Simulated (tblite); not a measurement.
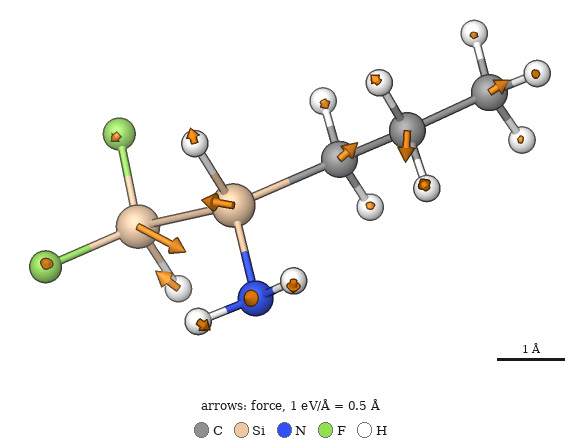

Starting geometry of C₃H₁₁F₂NSi₂ with the computed forces as orange arrows. Style: ball-and-stick. Shown from a free direction.

Computed with GFN2-xTB geometry optimisation, gas phase (tblite). 

### What follows when this structure is relaxed?

It isn't relaxed: the largest force vector, on a Si atom, is 1.81 eV/Å. The final displacements follow the starting forces only in part (cosine between the two patterns 0.31). After 75 geometry steps the energy has fallen by 9.70 kcal/mol. The largest moves after the best rigid fit, 0.38 Å, are those of H atoms. Largest moves by element: H 0.38 Å, F 0.33 Å, N 0.19 Å, Si 0.19 Å, C 0.13 Å. Some distances before and after: Si–Si 2.363 → 2.289 Å, H–Si 1.498 → 1.452 Å, C–Si 1.873 → 1.902 Å, H–Si 1.467 → 1.486 Å. Bond angles that change, for instance: Si–Si–H 110.6° → 128.2°, N–Si–Si 116.0° → 104.3°, Si–N–H 109.0° → 119.8°.

Time and hardware: the GFN2-xTB geometry optimisation behind this (19 atoms in its input) took 0.99 s of wall time on one thread of Arm Neoverse N1, with a peak memory of 0.18 GiB. The host was shared with other jobs, which can slow a run.
